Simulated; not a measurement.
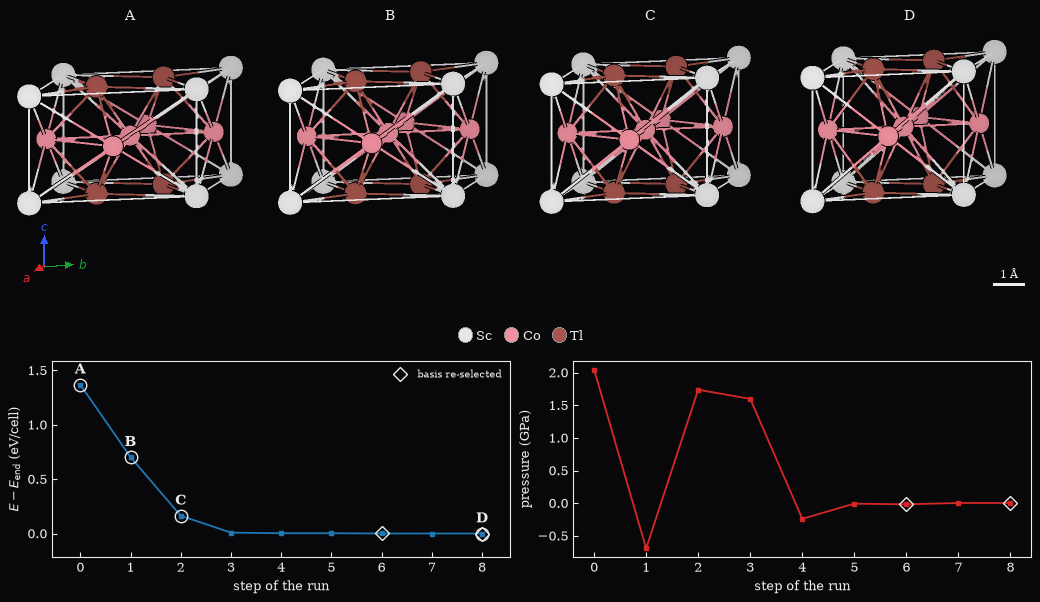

Frames of a relaxation of a crystal of ScTl2Co3 (a generated structure, set up in P6/mmm), marked on the history of the run. The picture is a ball-and-stick view of the cell of the calculation, seen slightly off an axis.

The calculation used DFT, PAW plane waves, r2SCAN. (plane-wave cutoff 500 eV; k-point mesh 4 × 4 × 5; occupations fermi dirac; smearing width 0.042 eV; no spin polarisation; cell and atoms relaxed; at most 40 steps)

What happens along the run?

The atoms keep their places relative to the cell (all moves are under 0.005 Å). The drawn cell changes as follows: a = b 5.887 → 5.319 Å (−9.7 %), c 3.585 → 4.140 Å (+15.5 %); the volume changes by −5.7 %. Near-neighbour distances that change, for instance: Sc–Sc 3.585 → 4.140 Å, Sc–Tl 3.399 → 3.071 Å, Co–Co 2.944 → 2.659 Å, Co–Tl 2.470 → 2.577 Å. The space group stays P6/mmm (No. 191). After 6 accepted moves (8 points after the start) the energy has fallen by 1.369 eV per cell of the calculation. All forces vanish by symmetry, so only the cell relaxes. Pressure: 2.04 GPa at the start and 0.00 GPa at the end. The SCF was repeated twice at an unchanged geometry on a basis and grid sized afresh for the cell, which shifted the energy by 2.4 meV per cell of the calculation at most. Energy changes below include the shifts from bases selected anew. From step 0 to 1: volume −0.7 %, energy −0.667 eV per cell of the calculation. From step 1 to 2: volume −4.7 %, energy −0.539 eV per cell of the calculation. From step 2 to 8: volume −0.4 %, energy −0.163 eV per cell of the calculation.

The run behind this (6 atoms in its input) took 1.9 min (wall time) on one thread of Arm Neoverse V2. Launch command: `dft run input.yaml --threads 1 --pin off --max-ram 2560MiB --backend cpu --events-out ev --progress --plain --runs-dir out`. The host was shared, and the program was a development build.
